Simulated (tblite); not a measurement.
# SiNH4O2 (SMILES N[SiH]([O])O) at IPEA1-xTB

What is the electronic atomisation energy of SiNH4O2 at IPEA1-xTB? 

The calculation is run with tblite 0.8.0.

### Step 1. The system as given

SiNH4O2: 8 atoms, total charge 0, spin state doublet. As SMILES, `N[SiH]([O])O`. The shape is that of a GFN2-xTB optimisation. This is one conformer, not always the lowest.

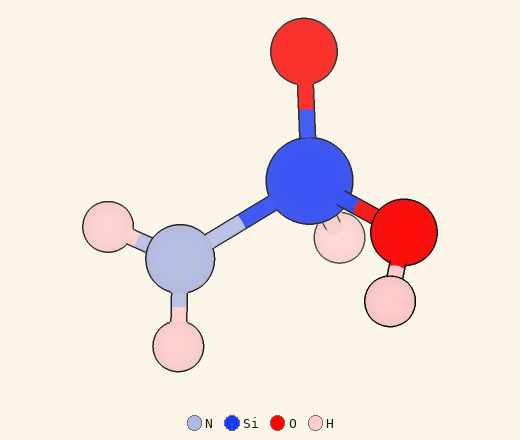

The structure, seen from a chosen angle (nitrogen light blue, silicon blue, oxygen red, hydrogen pink).

### Step 2. Energy and gradient at IPEA1-xTB

File molecule.xyz:

```xyz
8

N     -0.441320     1.074300    -0.120480
Si     0.569190    -0.324220     0.237690
O      1.888700    -0.134450     0.982050
O     -0.442830    -1.542040     0.597790
H      0.025450     1.963880    -0.173690
H     -1.201950     1.030640    -0.778990
H      0.985180    -0.586930    -1.195990
H     -1.382430    -1.481160     0.451610
```

File job.py:

```python
import json
import numpy as np
from tblite.interface import Calculator
from tblite.interface import symbols_to_numbers

symbols = list(map(str, np.loadtxt("molecule.xyz", skiprows=2, usecols=0, dtype=str, ndmin=1)))
numbers = np.array(symbols_to_numbers(symbols))
positions = np.loadtxt("molecule.xyz", skiprows=2, usecols=(1, 2, 3), ndmin=2) / 0.5291772

calculator = Calculator("IPEA1-xTB", numbers, positions, charge=0, uhf=1)
calculator.set("accuracy", 0.1)
calculator.add("spin-polarization", 1.0)
wfn = calculator.singlepoint()

print(f"total energy: {wfn.get('energy') * 627.5095:.8f} kcal/mol")
eps = np.atleast_2d(wfn.get("orbital-energies")) * 27.211386
occ = np.atleast_2d(wfn.get("orbital-occupations"))
filled = occ.sum(axis=0) if eps.shape[0] == 1 else occ[0]
homo = np.nonzero(filled > 0.5)[0].max()
print("  MO   occupation   energy/eV")
for i in range(max(0, homo - 4), min(eps.shape[1], homo + 5)):
    print(f"{i + 1:4d} {filled[i]:10.4f} {eps[0, i]:12.4f}")
mu = wfn.get("dipole") * 2.541746
print(f"|mu|: {np.linalg.norm(mu):.4f} D, components " + " ".join(f"{c:.4f}" for c in mu))
q = wfn.get("charges")
g = wfn.get("gradient")
print("atom     charge      dE/dx        dE/dy        dE/dz   (Eh/bohr)")
for i, s in enumerate(symbols):
    print(f"{s:<2}{i + 1:<3} {q[i]:9.4f} {g[i, 0]:12.7f} {g[i, 1]:12.7f} {g[i, 2]:12.7f}")
print(f"gradient norm {np.linalg.norm(g):.6f} Eh/bohr")
out = {k: np.asarray(wfn.get(k)).tolist() for k in ("energy", "gradient", "charges", "dipole", "orbital-energies", "orbital-occupations")}
out.update(symbols=symbols, positions=(positions * 0.529177210903).tolist())
json.dump(out, open("results.json", "w"))
```

The run is started by

```bash
$ python job.py
```

The log of the run:

```text
------------------------------------------------------------
  cycle        total energy    energy error   density error
------------------------------------------------------------
      1     -17.12185719928  -1.7277143E+01   4.6644142E-01
      2     -17.34605534571  -2.2419815E-01   2.7050906E-01
      3     -17.37682798030  -3.0772635E-02   1.9772701E-01
      4     -17.53293703460  -1.5610905E-01   2.6832353E-02
      5     -17.53367963833  -7.4260373E-04   1.6734519E-02
      6     -17.53490159299  -1.2219547E-03   1.2058428E-02
      7     -17.53574504000  -8.4344701E-04   3.7240835E-03
      8     -17.53577141867  -2.6378673E-05   2.0154872E-03
      9     -17.53577582358  -4.4049134E-06   9.5596081E-04
     10     -17.53577781669  -1.9931105E-06   1.2365172E-04
     11     -17.53577784406  -2.7361693E-08   8.0894115E-05
     12     -17.53577786940  -2.5344512E-08   1.7677210E-05
     13     -17.53577786959  -1.9428015E-10   8.6287180E-06
     14     -17.53577787019  -5.9071326E-10   3.1727775E-06
     15     -17.53577787022  -3.0432545E-11   1.1411302E-06
------------------------------------------------------------

 total:                                   0.009 sec
total energy: -11003.86720345 kcal/mol
  MO   occupation   energy/eV
   9     1.0000     -13.8651
  10     1.0000     -13.2821
  11     1.0000     -13.1878
  12     1.0000     -12.8497
  13     1.0000     -11.8303
  14     0.0000      -6.4735
  15     0.0000      -4.9146
  16     0.0000      -2.9927
  17     0.0000      -0.3041
|mu|: 7.3968 D, components -5.7374 2.0771 -4.1810
atom     charge      dE/dx        dE/dy        dE/dz   (Eh/bohr)
N 1     -0.2807   -0.0184280    0.0151517    0.0045961
Si2      0.2431   -0.0120322    0.0156444   -0.0034200
O 3     -0.3413    0.0226811    0.0060350    0.0122134
O 4     -0.3095   -0.0101720   -0.0274929    0.0073639
H 5      0.1870    0.0016431   -0.0135783    0.0013197
H 6      0.1855    0.0095644   -0.0041531   -0.0003808
H 7      0.0824    0.0058037   -0.0058321   -0.0190107
H 8      0.2336    0.0009399    0.0142254   -0.0026815
gradient norm 0.059517 Eh/bohr
```

Wall time 0.19 s (1 thread of Intel Xeon at 2.70GHz, shared host).

### Step 3. The H atom: the energy at IPEA1-xTB

File script.py:

```python
import json
import numpy as np
from ase import Atoms
from ase.units import Bohr
from tblite.ase import TBLite
from ase.units import Hartree
from ase.units import Debye

mol = Atoms(["H"], positions=Bohr * np.array([
    [0.000000, 0.000000, 0.000000],
]))
start = mol.get_positions()

mol.calc = TBLite(
    method="IPEA1-xTB",
    multiplicity=2,
    accuracy=0.1,
    spin_polarization=1.0,
    verbosity=0,
)
print(f"Energy: {mol.get_potential_energy() / Hartree:.6f} Eh")
print(f"Dipole: {np.linalg.norm(mol.get_dipole_moment()) / Debye:.4f} D")
for a, q in zip(mol, mol.get_charges()):
    print(f"{a.symbol}{a.index + 1} {q:+.4f}")
json.dump(dict(energy=mol.get_potential_energy(), forces=mol.get_forces().tolist(), dipole=mol.get_dipole_moment().tolist(), charges=mol.get_charges().tolist(),
               symbols=mol.get_chemical_symbols(), start=start.tolist(), final=mol.positions.tolist()), open("results.json", "w"))
```

Run the same way, it converges to -0.42249 Eh (log not shown).

### Step 4. The N atom: the energy at IPEA1-xTB

File geom.xyz:

```xyz
1

N      0.000000     0.000000     0.000000
```

File job.py:

```python
"""IPEA1-xTB single point with ASE"""
import json
import numpy as np
from ase.io import read
from tblite.ase import TBLite
from ase.units import kJ, mol as mol_
from ase.units import Debye

mol = read("geom.xyz")
start = mol.get_positions()

mol.calc = TBLite(
    method="IPEA1-xTB",
    charge=0,
    multiplicity=4,
    accuracy=0.1,
    spin_polarization=1.0,
)
print(f"Potential energy: {mol.get_potential_energy() / (kJ / mol_):.6f} kJ/mol")
print(f"Dipole: {np.linalg.norm(mol.get_dipole_moment()) / Debye:.4f} D")
for a, q in zip(mol, mol.get_charges()):
    print(f"{a.symbol}{a.index + 1} {q:+.4f}")
json.dump(dict(energy=mol.get_potential_energy(), forces=mol.get_forces().tolist(), dipole=mol.get_dipole_moment().tolist(), charges=mol.get_charges().tolist(),
               symbols=mol.get_chemical_symbols(), start=start.tolist(), final=mol.positions.tolist()), open("results.json", "w"))
```

Run the same way, it converges to -3.47198 Eh (log not shown).

### Step 5. The O atom: the energy at IPEA1-xTB

File xtb_job.py:

```python
# IPEA1-xTB single point with ASE
import json
import numpy as np
from ase import Atoms
from ase.units import Bohr
from tblite.ase import TBLite
from ase.units import kcal, mol as mol_
from ase.units import Debye

system = Atoms(["O"], positions=Bohr * np.array([
    [0.000000, 0.000000, 0.000000],
]))
start = system.get_positions()

system.calc = TBLite(
    method="IPEA1-xTB",
    charge=0,
    multiplicity=3,
    accuracy=0.1,
    spin_polarization=1.0,
)
print(f"Energy: {system.get_potential_energy() / (kcal / mol_):.6f} kcal/mol")
print(f"Dipole: {np.linalg.norm(system.get_dipole_moment()) / Debye:.4f} D")
print("Charges:", np.round(system.get_charges(), 4))
json.dump(dict(energy=system.get_potential_energy(), forces=system.get_forces().tolist(), dipole=system.get_dipole_moment().tolist(), charges=system.get_charges().tolist(),
               symbols=system.get_chemical_symbols(), start=start.tolist(), final=system.positions.tolist()), open("results.json", "w"))
```

Run the same way, it converges to -4.37365 Eh (log not shown).

### Step 6. The Si atom: a single-point energy at IPEA1-xTB

File run.py:

```python
# IPEA1-xTB single point
import json
import numpy as np
from tblite.interface import Calculator

symbols = ["Si"]
numbers = np.array([14])
positions = np.array([  # bohr
    [0.000000, 0.000000, 0.000000],
])

calculator = Calculator("IPEA1-xTB", numbers, positions, charge=0, uhf=2)
calculator.set("verbosity", 0)
calculator.set("accuracy", 0.1)
calculator.add("spin-polarization", 1.0)
result = calculator.singlepoint()

print(f"total energy: {result.get('energy') * 627.5095:.8f} kcal/mol")
eps = np.atleast_2d(result.get("orbital-energies")) * 27.211386
occ = np.atleast_2d(result.get("orbital-occupations"))
filled = occ.sum(axis=0) if eps.shape[0] == 1 else occ[0]
homo = np.nonzero(filled > 0.5)[0].max()
print("  MO   occupation   energy/eV")
for i in range(max(0, homo - 4), min(eps.shape[1], homo + 5)):
    print(f"{i + 1:4d} {filled[i]:10.4f} {eps[0, i]:12.4f}")
mu = result.get("dipole") * 2.541746
print(f"|mu|: {np.linalg.norm(mu):.4f} D, components " + " ".join(f"{c:.4f}" for c in mu))
q = result.get("charges")
print("Charges:", " ".join(f"{s}{i + 1}={c:+.4f}" for i, (s, c) in enumerate(zip(symbols, q))))
out = {k: np.asarray(result.get(k)).tolist() for k in ("energy", "gradient", "charges", "dipole", "orbital-energies", "orbital-occupations")}
out.update(symbols=symbols, positions=(positions * 0.529177210903).tolist())
json.dump(out, open("results.json", "w"))
```

The run is started by

```bash
$ python run.py
```

The log of the run:

```text
total energy: -1036.77055907 kcal/mol
  MO   occupation   energy/eV
   1     1.0000     -15.3225
   2     0.6667      -8.3397
   3     0.6667      -8.3397
   4     0.6667      -8.3397
   5     0.0000      -3.1401
   6     0.0000      -3.1401
   7     0.0000      -3.1401
   8     0.0000      -3.1401
|mu|: 0.0000 D, components 0.0000 0.0000 0.0000
Charges: Si1=+0.0000
```

Run time: 0.23 s. Hardware: 1 thread of Intel Xeon at 2.70GHz, shared host.

### Step 7. Outcome

Level: IPEA1-xTB.

| quantity | value |
| --- | --- |
| molecule: total energy | -17.53578 Eh |
| molecule: dipole moment | 7.40 D |
| molecule: HOMO energy (α spin) | -11.83 eV |
| molecule: LUMO energy (α spin) | -6.47 eV |
| molecule: largest force on an atom | 1.554 eV/Å |
| H atom: total energy | -0.42249 Eh |
| H atom: dipole moment | 0.00 D |
| H atom: largest force on an atom | 0.000 eV/Å |
| N atom: total energy | -3.47198 Eh |
| N atom: dipole moment | 0.00 D |
| N atom: largest force on an atom | 0.000 eV/Å |
| O atom: total energy | -4.37365 Eh |
| O atom: dipole moment | 0.00 D |
| O atom: largest force on an atom | 0.000 eV/Å |
| Si atom: total energy | -1.65220 Eh |
| Si atom: dipole moment | 0.00 D |
| Si atom: HOMO energy (α spin) | -8.34 eV |
| Si atom: LUMO energy (α spin) | -3.14 eV |
| Si atom: largest force on an atom | 0.000 eV/Å |
| electronic atomisation energy | 53.725 eV |

In words: Taking the molecule apart into free atoms costs 53.72 eV (5184 kJ/mol), before zero-point energy and without spin-orbit coupling. The largest force (molecule) is 1.55 eV/Å: the shape isn't a stationary point for this species at this level. Tight-binding and semi-empirical models aren't fitted to free atoms, so this value can be far from the true one.
